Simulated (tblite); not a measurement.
Geometry relaxation, with input and output: Si2NH6

System: Si2NH6, multiplicity 2, SMILES [SiH3][N][SiH3].
Method: GFN2-xTB geometry optimisation, gas phase (tblite 0.8.0).

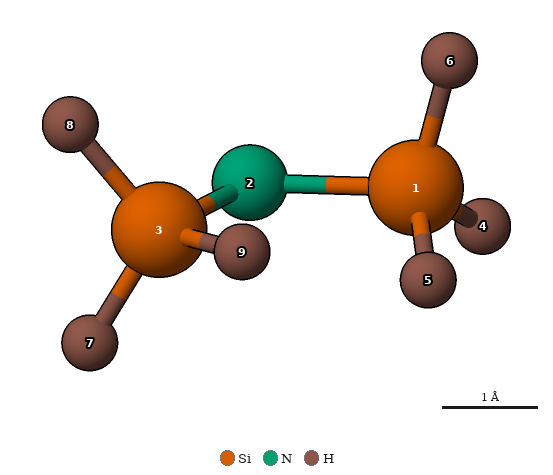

The structure as given in the input (ball-and-stick view, seen at a tilt; atoms are numbered from 1 in the order of the input). Bond lengths as drawn: H–Si 1.45 to 1.47 Å and N–Si 1.79 to 1.81 Å.

**The input**
```
{"job": {"kind": "relax", "xc": "GFN2-xTB", "basis": "xTB"}, "charge": 0, "multiplicity": 2}
Si     1.453833    -0.125499     0.177452
N      0.139402    -0.301488    -1.028849
Si    -1.431061     0.104381    -0.235300
H      2.455976    -1.152893    -0.150533
H      0.832626    -0.318774     1.497175
H      1.975894     1.212214     0.011445
H     -2.243680    -1.094103    -0.311255
H     -2.026173     1.171773    -1.054598
H     -1.223677     0.547706     1.141703
```

The first line tells a small driver script what to run in tblite; the rest is the geometry in Å.

Launch command:
```bash
OMP_NUM_THREADS=1 python <driver script> task.json out
```

**What the program printed**
```
step      E/eV     max force
  0    -255.32223    2.809
  1    -255.50461    1.760
  2    -255.58120    0.981
  3    -255.60073    0.517
  4    -255.64459    0.494
  5    -255.67900    0.529
  6    -255.71848    0.640
  7    -255.77263    0.653
  8    -255.81537    0.478
  9    -255.83716    0.363
 10    -255.85891    0.458
 11    -255.89231    0.527
 12    -255.92733    0.476
 13    -255.95895    0.380
 14    -255.97692    0.390
 15    -255.98909    0.372
 16    -255.99912    0.266
 17    -256.00742    0.175
 18    -256.01258    0.133
 19    -256.01556    0.143
 20    -256.01814    0.168
 21    -256.02171    0.232
 22    -256.02458    0.197
 23    -256.03028    0.237
 24    -256.03351    0.146
 25    -256.03573    0.100
 26    -256.03616    0.084
 27    -256.03660    0.048
 28    -256.03694    0.073
 29    -256.03756    0.095
 30    -256.03820    0.092
 31    -256.03862    0.051
 32    -256.03873    0.023
 33    -256.03877    0.027
 34    -256.03885    0.033
 35    -256.03898    0.053
 36    -256.03915    0.056
 37    -256.03929    0.036
 38    -256.03935    0.020
 39    -256.03938    0.019
 40    -256.03942    0.021
 41    -256.03949    0.022
 42    -256.03955    0.012
 43    -256.03957    0.010
 44    -256.03958    0.014
 45    -256.03960    0.015
 46    -256.03962    0.012
 47    -256.03963    0.007
```

**Trajectory as extended XYZ (Å, eV, eV/Å), 25 frames, from step=0 to step=47**
```
9
Properties=species:S:1:pos:R:3:forces:R:3 step=0 energy=-255.32223
Si    1.4538   -0.1255    0.1775   -0.9600  -0.8970  -1.4450
N     0.1394   -0.3015   -1.0288   -0.5270   0.8080   2.6380
Si   -1.4311    0.1044   -0.2353    1.3400  -0.1370  -1.4830
H     2.4560   -1.1529   -0.1505   -0.1450   0.1770   0.0810
H     0.8326   -0.3188    1.4972    0.4930  -0.0200   0.0600
H     1.9759    1.2122    0.0114    0.1480   0.3140   0.0120
H    -2.2437   -1.0941   -0.3113   -0.1030  -0.2070   0.0190
H    -2.0262    1.1718   -1.0546    0.0730  -0.0990   0.0820
H    -1.2237    0.5477    1.1417   -0.3180   0.0610   0.0360
9
Properties=species:S:1:pos:R:3:forces:R:3 step=2 energy=-255.58120
Si    1.4263   -0.1524    0.1332    0.6120   0.0600   0.4220
N     0.1192   -0.2727   -0.9359    0.0510  -0.0080  -0.0500
Si   -1.3919    0.1008   -0.2806   -0.9110   0.2070   0.2980
H     2.4512   -1.1477   -0.1493    0.0030  -0.0490  -0.1030
H     0.8570   -0.3194    1.4968    0.5270  -0.0100  -0.0780
H     1.9791    1.2176    0.0121   -0.0550  -0.1870  -0.0010
H    -2.2448   -1.0995   -0.3113    0.1110   0.0360  -0.0490
H    -2.0232    1.1686   -1.0536    0.0250   0.0090  -0.1190
H    -1.2397    0.5481    1.1358   -0.3630  -0.0580  -0.3200
9
Properties=species:S:1:pos:R:3:forces:R:3 step=4 energy=-255.64459
Si    1.4528   -0.1542    0.1460   -0.1010   0.0660  -0.0960
N     0.1149   -0.2649   -0.9124   -0.1580   0.1400   0.4470
Si   -1.4312    0.1103   -0.2755    0.1460  -0.0860  -0.1150
H     2.4522   -1.1515   -0.1563    0.1740  -0.2040  -0.1510
H     0.8958   -0.3206    1.4939    0.3730  -0.0500   0.1910
H     1.9774    1.2085    0.0121    0.0800   0.0330  -0.0190
H    -2.2396   -1.1002   -0.3146   -0.0840  -0.1610  -0.0640
H    -2.0224    1.1704   -1.0625   -0.1140   0.1930  -0.2450
H    -1.2667    0.5455    1.1166   -0.3170   0.0690   0.0510
9
Properties=species:S:1:pos:R:3:forces:R:3 step=6 energy=-255.71848
Si    1.4906   -0.1601    0.1533   -0.3150   0.0070  -0.2600
N     0.0946   -0.2366   -0.8238   -0.0640   0.0240   0.1570
Si   -1.4882    0.1221   -0.2840    0.4800  -0.1650  -0.2770
H     2.4643   -1.1707   -0.1797    0.1820  -0.2160  -0.2060
H     0.9969   -0.3268    1.5047    0.1610  -0.1060   0.5350
H     1.9818    1.1972    0.0104    0.2580   0.2910  -0.0720
H    -2.2371   -1.1146   -0.3256   -0.2500  -0.2780  -0.1190
H    -2.0281    1.1858   -1.0956   -0.1790   0.2070  -0.2870
H    -1.3416    0.5469    1.0876   -0.2730   0.2370   0.5280
9
Properties=species:S:1:pos:R:3:forces:R:3 step=8 energy=-255.81537
Si    1.5403   -0.1714    0.1546   -0.1580  -0.0340   0.1090
N     0.0614   -0.1910   -0.6722    0.1420  -0.1410  -0.2230
Si   -1.5635    0.1348   -0.3134    0.2610  -0.0320   0.0350
H     2.4934   -1.2151   -0.2360   -0.1450   0.1170  -0.1580
H     1.1847   -0.3459    1.5632    0.1420  -0.0980   0.2640
H     2.0107    1.1992    0.0008    0.2950   0.1460  -0.1110
H    -2.2506   -1.1564   -0.3552   -0.1680   0.0500  -0.1860
H    -2.0492    1.2216   -1.1713   -0.0480  -0.2040  -0.0250
H    -1.4940    0.5677    1.0769   -0.3210   0.1960   0.2950
9
Properties=species:S:1:pos:R:3:forces:R:3 step=10 energy=-255.85891
Si    1.5593   -0.1769    0.1652    0.0660   0.0890   0.2900
N     0.0510   -0.1742   -0.5994    0.1360  -0.1370  -0.1960
Si   -1.5892    0.1393   -0.3247    0.0540   0.0300   0.2890
H     2.5006   -1.2331   -0.2798   -0.3200   0.2990  -0.0770
H     1.3040   -0.3635    1.6129    0.1320  -0.0450  -0.0810
H     2.0466    1.2070   -0.0120    0.1620  -0.1850  -0.0700
H    -2.2693   -1.1757   -0.3854   -0.0200   0.3220  -0.1790
H    -2.0648    1.2282   -1.2171    0.0670  -0.4260   0.1530
H    -1.6049    0.5923    1.0875   -0.2780   0.0540  -0.1280
9
Properties=species:S:1:pos:R:3:forces:R:3 step=12 energy=-255.92733
Si    1.5677   -0.1711    0.2011    0.2590   0.1650   0.1330
N     0.0593   -0.1794   -0.5669    0.0220  -0.0110   0.0620
Si   -1.5833    0.1399   -0.3082   -0.2250   0.0500   0.3280
H     2.4744   -1.2195   -0.3334   -0.2980   0.2790   0.0070
H     1.4204   -0.3879    1.6669    0.0480   0.0460  -0.2670
H     2.1081    1.2059   -0.0345   -0.0500  -0.4090   0.0460
H    -2.2981   -1.1634   -0.4370    0.1440   0.3880  -0.0720
H    -2.0768    1.1892   -1.2466    0.1710  -0.3920   0.2100
H    -1.7385    0.6296    1.1059   -0.0710  -0.1160  -0.4480
9
Properties=species:S:1:pos:R:3:forces:R:3 step=14 energy=-255.97692
Si    1.5811   -0.1591    0.2293   -0.1200   0.0790  -0.1290
N     0.0672   -0.1850   -0.5469   -0.1310   0.1340   0.3420
Si   -1.5830    0.1415   -0.2789    0.1350  -0.0910   0.0450
H     2.4367   -1.1906   -0.3657   -0.0620   0.0120  -0.0560
H     1.4889   -0.4000    1.6842   -0.0110   0.0730  -0.1260
H     2.1454    1.1827   -0.0463   -0.0380  -0.1550   0.0680
H    -2.3082   -1.1297   -0.4738    0.0860   0.1050   0.0000
H    -2.0725    1.1368   -1.2486    0.1250  -0.0880   0.0260
H    -1.8224    0.6468    1.0938    0.0150  -0.0690  -0.1710
9
Properties=species:S:1:pos:R:3:forces:R:3 step=16 energy=-255.99912
Si    1.6030   -0.1574    0.2394   -0.2280  -0.0950   0.0220
N     0.0513   -0.1604   -0.4517   -0.0340   0.0810   0.2510
Si   -1.6095    0.1449   -0.2716    0.2310  -0.0560  -0.0480
H     2.4193   -1.1873   -0.4057   -0.0510  -0.0520  -0.0740
H     1.5976   -0.4076    1.6990   -0.0540   0.0640  -0.1690
H     2.1718    1.1598   -0.0513    0.0570   0.1200   0.0100
H    -2.3102   -1.1188   -0.5037   -0.0110  -0.1140  -0.0080
H    -2.0665    1.1131   -1.2733    0.0980   0.0360  -0.0620
H    -1.9236    0.6570    1.0660   -0.0070   0.0160   0.0780
9
Properties=species:S:1:pos:R:3:forces:R:3 step=18 energy=-256.01258
Si    1.6152   -0.1652    0.2463    0.0440   0.0020   0.0480
N     0.0332   -0.1299   -0.3434    0.0370  -0.0180   0.0640
Si   -1.6304    0.1475   -0.2740    0.0020   0.0010   0.0100
H     2.4055   -1.1933   -0.4436   -0.1250  -0.0190  -0.0440
H     1.6928   -0.4095    1.7004   -0.0850   0.0110  -0.0920
H     2.1939    1.1494   -0.0536    0.0370   0.0870  -0.0080
H    -2.3106   -1.1241   -0.5267   -0.0030  -0.1180  -0.0080
H    -2.0552    1.1036   -1.3027    0.1100   0.0320  -0.0490
H    -2.0113    0.6648    1.0446   -0.0170   0.0220   0.0790
9
Properties=species:S:1:pos:R:3:forces:R:3 step=20 energy=-256.01814
Si    1.6263   -0.1686    0.2517    0.1030   0.1160  -0.0650
N     0.0223   -0.1095   -0.2625    0.0040  -0.0450  -0.0030
Si   -1.6440    0.1483   -0.2742   -0.0600  -0.0190   0.0430
H     2.3856   -1.1979   -0.4724   -0.1380  -0.0150  -0.0320
H     1.7498   -0.4095    1.6937   -0.0760  -0.0390   0.0600
H     2.2104    1.1463   -0.0550    0.0160   0.0340  -0.0160
H    -2.3093   -1.1340   -0.5423    0.0420  -0.0350   0.0090
H    -2.0375    1.0979   -1.3248    0.1180   0.0030  -0.0080
H    -2.0706    0.6704    1.0330   -0.0090   0.0010   0.0120
9
Properties=species:S:1:pos:R:3:forces:R:3 step=22 energy=-256.02458
Si    1.6487   -0.1591    0.2564   -0.0890   0.1060  -0.1400
N     0.0081   -0.0845   -0.1336   -0.0770  -0.0180  -0.0280
Si   -1.6609    0.1444   -0.2645    0.0220  -0.0270   0.0670
H     2.3273   -1.2019   -0.5263   -0.1060  -0.0030  -0.0050
H     1.8260   -0.4129    1.6852   -0.0340  -0.0700   0.1390
H     2.2445    1.1461   -0.0601    0.0100   0.0420  -0.0390
H    -2.3032   -1.1503   -0.5700    0.1030   0.0860   0.0640
H    -1.9889    1.0800   -1.3584    0.1210  -0.0470   0.0930
H    -2.1684    0.6814    1.0186    0.0510  -0.0690  -0.1510
9
Properties=species:S:1:pos:R:3:forces:R:3 step=24 energy=-256.03351
Si    1.6481   -0.1422    0.2471   -0.0200   0.0340   0.0000
N     0.0088   -0.0903   -0.1262   -0.0570  -0.0050  -0.0580
Si   -1.6532    0.1366   -0.2541   -0.1160  -0.0080  -0.0330
H     2.2893   -1.2003   -0.5351    0.0000  -0.0500  -0.0560
H     1.7928   -0.4136    1.6773    0.0240  -0.0460   0.1370
H     2.2505    1.1572   -0.0619    0.0340   0.0740  -0.0460
H    -2.2919   -1.1544   -0.5667    0.0640   0.0480   0.0630
H    -1.9524    1.0717   -1.3528    0.0670  -0.0090   0.0550
H    -2.1588    0.6785    1.0197    0.0030  -0.0370  -0.0610
9
Properties=species:S:1:pos:R:3:forces:R:3 step=26 energy=-256.03616
Si    1.6484   -0.1345    0.2462   -0.0450  -0.0330   0.0630
N     0.0066   -0.0930   -0.1256   -0.0040   0.0130  -0.0280
Si   -1.6568    0.1342   -0.2516    0.0090   0.0100  -0.0270
H     2.2754   -1.2023   -0.5427   -0.0100   0.0160  -0.0070
H     1.7885   -0.4176    1.6837    0.0240  -0.0010  -0.0190
H     2.2565    1.1652   -0.0661    0.0010   0.0080  -0.0200
H    -2.2862   -1.1550   -0.5641    0.0120  -0.0230   0.0430
H    -1.9373    1.0690   -1.3505    0.0300   0.0280   0.0100
H    -2.1618    0.6773    1.0180   -0.0190  -0.0180  -0.0150
9
Properties=species:S:1:pos:R:3:forces:R:3 step=28 energy=-256.03694
Si    1.6467   -0.1352    0.2503   -0.0100   0.0100  -0.0240
N     0.0039   -0.0900   -0.1189    0.0200   0.0120  -0.0130
Si   -1.6597    0.1346   -0.2535    0.0440   0.0010   0.0030
H     2.2702   -1.2023   -0.5480   -0.0310   0.0470   0.0250
H     1.7972   -0.4192    1.6849    0.0180  -0.0040  -0.0020
H     2.2592    1.1666   -0.0688   -0.0370  -0.0630   0.0030
H    -2.2834   -1.1576   -0.5612    0.0030  -0.0280   0.0290
H    -1.9301    1.0705   -1.3516    0.0140   0.0370  -0.0120
H    -2.1708    0.6758    1.0141   -0.0220  -0.0110  -0.0090
9
Properties=species:S:1:pos:R:3:forces:R:3 step=30 energy=-256.03820
Si    1.6449   -0.1352    0.2562    0.0270   0.0380  -0.0790
N    -0.0015   -0.0794   -0.0908    0.0190   0.0070   0.0000
Si   -1.6631    0.1350   -0.2556    0.0320  -0.0100   0.0200
H     2.2505   -1.1975   -0.5617   -0.0270   0.0290   0.0300
H     1.8244   -0.4222    1.6844    0.0070  -0.0150   0.0300
H     2.2642    1.1618   -0.0739   -0.0500  -0.0640   0.0130
H    -2.2763   -1.1654   -0.5563    0.0100   0.0010   0.0060
H    -1.9089    1.0733   -1.3576   -0.0050   0.0140  -0.0110
H    -2.2010    0.6727    1.0025   -0.0150   0.0000  -0.0080
9
Properties=species:S:1:pos:R:3:forces:R:3 step=32 energy=-256.03873
Si    1.6457   -0.1335    0.2569    0.0040   0.0000  -0.0110
N    -0.0038   -0.0726   -0.0707    0.0070   0.0060   0.0040
Si   -1.6638    0.1347   -0.2550    0.0120   0.0020   0.0060
H     2.2361   -1.1935   -0.5699   -0.0030  -0.0140   0.0050
H     1.8415   -0.4242    1.6838    0.0000  -0.0120   0.0040
H     2.2663    1.1566   -0.0761   -0.0210   0.0110  -0.0030
H    -2.2717   -1.1689   -0.5551    0.0160   0.0100  -0.0030
H    -1.8959    1.0731   -1.3618   -0.0080  -0.0070   0.0060
H    -2.2212    0.6716    0.9951   -0.0070   0.0050  -0.0080
9
Properties=species:S:1:pos:R:3:forces:R:3 step=34 energy=-256.03885
Si    1.6471   -0.1331    0.2559   -0.0110  -0.0170   0.0260
N    -0.0039   -0.0703   -0.0630    0.0010   0.0070   0.0010
Si   -1.6633    0.1347   -0.2537    0.0090   0.0090  -0.0020
H     2.2324   -1.1940   -0.5721    0.0030  -0.0200  -0.0030
H     1.8461   -0.4253    1.6833    0.0000  -0.0090  -0.0140
H     2.2659    1.1563   -0.0764   -0.0080   0.0300  -0.0110
H    -2.2698   -1.1683   -0.5568    0.0140   0.0000  -0.0010
H    -1.8940    1.0710   -1.3628   -0.0050  -0.0050   0.0080
H    -2.2274    0.6723    0.9928   -0.0040   0.0050  -0.0040
9
Properties=species:S:1:pos:R:3:forces:R:3 step=36 energy=-256.03915
Si    1.6500   -0.1339    0.2557   -0.0190  -0.0170   0.0500
N    -0.0055   -0.0607   -0.0361   -0.0050   0.0030  -0.0030
Si   -1.6626    0.1359   -0.2515    0.0020   0.0110  -0.0060
H     2.2204   -1.1975   -0.5800    0.0040  -0.0090  -0.0020
H     1.8642   -0.4299    1.6810    0.0010  -0.0070  -0.0290
H     2.2633    1.1573   -0.0792    0.0030   0.0240  -0.0150
H    -2.2612   -1.1689   -0.5598    0.0130  -0.0160  -0.0030
H    -1.8860    1.0670   -1.3662    0.0000   0.0020   0.0010
H    -2.2494    0.6740    0.9834    0.0020   0.0090   0.0070
9
Properties=species:S:1:pos:R:3:forces:R:3 step=38 energy=-256.03935
Si    1.6505   -0.1352    0.2576    0.0010   0.0070   0.0110
N    -0.0074   -0.0521   -0.0158   -0.0060  -0.0020  -0.0010
Si   -1.6621    0.1374   -0.2512   -0.0130   0.0010   0.0000
H     2.2098   -1.2001   -0.5860   -0.0020   0.0080   0.0070
H     1.8788   -0.4344    1.6783    0.0030  -0.0100  -0.0060
H     2.2599    1.1586   -0.0827   -0.0010  -0.0080  -0.0080
H    -2.2521   -1.1717   -0.5594    0.0140  -0.0110  -0.0090
H    -1.8774    1.0664   -1.3687   -0.0010   0.0030  -0.0070
H    -2.2668    0.6745    0.9752    0.0060   0.0120   0.0130
9
Properties=species:S:1:pos:R:3:forces:R:3 step=40 energy=-256.03942
Si    1.6500   -0.1351    0.2591    0.0030   0.0110  -0.0170
N    -0.0083   -0.0501   -0.0116   -0.0050  -0.0020   0.0030
Si   -1.6626    0.1379   -0.2514   -0.0120  -0.0030   0.0040
H     2.2066   -1.1999   -0.5871   -0.0040   0.0110   0.0090
H     1.8826   -0.4363    1.6774    0.0040  -0.0100   0.0120
H     2.2589    1.1586   -0.0843   -0.0030  -0.0140  -0.0030
H    -2.2487   -1.1738   -0.5591    0.0140   0.0000  -0.0100
H    -1.8746    1.0671   -1.3696   -0.0040  -0.0030  -0.0040
H    -2.2707    0.6750    0.9738    0.0080   0.0090   0.0050
9
Properties=species:S:1:pos:R:3:forces:R:3 step=42 energy=-256.03955
Si    1.6491   -0.1345    0.2600   -0.0040   0.0010  -0.0110
N    -0.0090   -0.0496   -0.0118   -0.0050   0.0010   0.0060
Si   -1.6635    0.1388   -0.2508   -0.0020  -0.0020   0.0020
H     2.2061   -1.1994   -0.5846    0.0000   0.0020  -0.0020
H     1.8839   -0.4402    1.6772    0.0010  -0.0010   0.0110
H     2.2561    1.1583   -0.0867    0.0030  -0.0020   0.0010
H    -2.2434   -1.1750   -0.5610    0.0050   0.0030  -0.0030
H    -1.8764    1.0669   -1.3700   -0.0050  -0.0030  -0.0010
H    -2.2698    0.6780    0.9748    0.0060   0.0010  -0.0020
9
Properties=species:S:1:pos:R:3:forces:R:3 step=44 energy=-256.03958
Si    1.6495   -0.1343    0.2599   -0.0130  -0.0040   0.0030
N    -0.0102   -0.0469   -0.0027   -0.0030   0.0020   0.0050
Si   -1.6640    0.1391   -0.2497    0.0070   0.0010  -0.0020
H     2.2023   -1.1997   -0.5868    0.0000   0.0020  -0.0050
H     1.8895   -0.4422    1.6765   -0.0010   0.0030   0.0000
H     2.2559    1.1581   -0.0878    0.0050   0.0000   0.0000
H    -2.2398   -1.1754   -0.5633    0.0020  -0.0010   0.0000
H    -1.8745    1.0650   -1.3715   -0.0030  -0.0020   0.0010
H    -2.2756    0.6796    0.9726    0.0070  -0.0020  -0.0040
9
Properties=species:S:1:pos:R:3:forces:R:3 step=46 energy=-256.03962
Si    1.6491   -0.1342    0.2600   -0.0060  -0.0020   0.0100
N    -0.0125   -0.0426    0.0121    0.0010   0.0010   0.0020
Si   -1.6646    0.1392   -0.2489    0.0070   0.0020  -0.0040
H     2.1953   -1.1993   -0.5916   -0.0030   0.0030  -0.0030
H     1.8977   -0.4435    1.6750   -0.0020   0.0010  -0.0040
H     2.2573    1.1572   -0.0890    0.0020  -0.0010  -0.0010
H    -2.2355   -1.1766   -0.5654    0.0000  -0.0030   0.0020
H    -1.8695    1.0626   -1.3737   -0.0030   0.0000   0.0010
H    -2.2842    0.6805    0.9687    0.0040  -0.0010  -0.0020
9
Properties=species:S:1:pos:R:3:forces:R:3 step=47 energy=-256.03963
Si    1.6486   -0.1341    0.2603    0.0020   0.0000   0.0070
N    -0.0134   -0.0412    0.0168    0.0020   0.0010   0.0010
Si   -1.6647    0.1393   -0.2488    0.0030   0.0010  -0.0040
H     2.1927   -1.1988   -0.5934   -0.0040   0.0020  -0.0030
H     1.9002   -0.4438    1.6744   -0.0020   0.0000   0.0000
H     2.2580    1.1567   -0.0894    0.0000  -0.0010  -0.0010
H    -2.2340   -1.1772   -0.5657   -0.0010  -0.0020   0.0020
H    -1.8675    1.0620   -1.3744   -0.0040   0.0010   0.0000
H    -2.2867    0.6805    0.9674    0.0030  -0.0010  -0.0010
```

**Summary**

| quantity | value |
| --- | --- |
| outcome | converged |
| total energy | −256.0396 eV |
| hardware | 1 CPU thread, shared host |
| wall time | 0.9 s |
| peak memory | 0.18 GiB |

Hardware used: one thread of Arm Neoverse N1. The machine was shared with other jobs.
